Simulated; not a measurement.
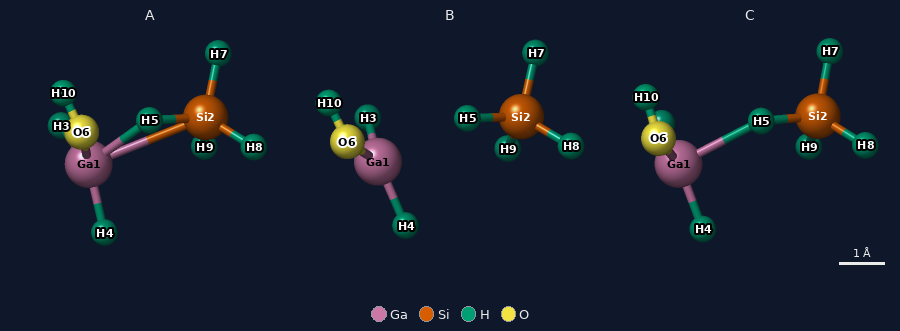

3 geometries from one relaxation of GaSiH7O (started from a transition state, displaced along its imaginary mode), in shuffled order. The picture is a ball-and-stick view, seen from a free direction.

Method: RKS PBE0-D4/def2-TZVP. Settings: force threshold 0.005 eV/Å; at most 200 steps.

### Order the frames from highest to lowest energy.

A, C, B. They are steps 0, 3, 13, at +0.705 eV, +0.036 eV relative to the last. The largest moves after the best rigid fit, 0.81 Å, are those of O6 and H10. By element the largest moves are H 0.81 Å, O 0.80 Å, Si 0.39 Å, Ga 0.33 Å. Near-neighbour distances that change, for instance: Ga1–Si2 2.819 → 3.382 Å, Ga1–H5 1.906 → 2.289 Å, Ga1–O6 1.866 → 1.794 Å, Si2–H9 1.518 → 1.482 Å. Bond angles that change, for instance: H5–Si2–H9 117.9° → 108.6°, H7–Si2–H9 106.0° → 110.7°. After 12 accepted moves (13 points after the start) the energy has fallen by 0.705 eV. Largest force component: 1.1 eV/Å at the start, 0.0029 eV/Å at the end. The line search rejected the trial step at point 6 of the run, counted from 0.

Time and hardware: the PBE0-D4/def2-TZVP run behind this (10 atoms in its input) needed 56 s (wall time) on 4 threads of Intel Xeon at 2.5 GHz. Launch command: `dft run in.yaml --threads 4 --pin off --events-out ev --progress --plain --max-ram 9574MiB`. The host was shared, and the program was a development build.
